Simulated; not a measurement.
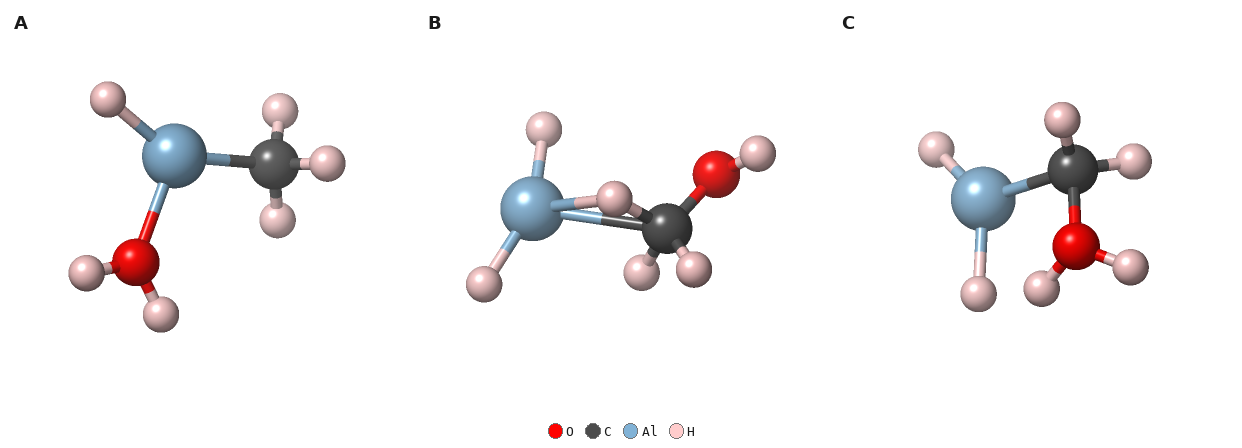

3 stationary structures of one formula. Charge +1, singlet. Geometries: PBE-D4/def2-SVP. Electronic energies: PBE-D4/def2-SVP, without zero-point energy. No frequency run is at hand to confirm each as a minimum. Each is one conformer, not always the lowest.

Which structure is the most stable?

A is lowest; B lies 2.621 eV above it, C lies 2.753 eV above it.

Timing: 3 timed runs behind this (inputs of 9 atoms) needed 11 to 20 s of wall time each, on 2 threads of Arm Neoverse V2. The hosts were shared, and the program was a development build.
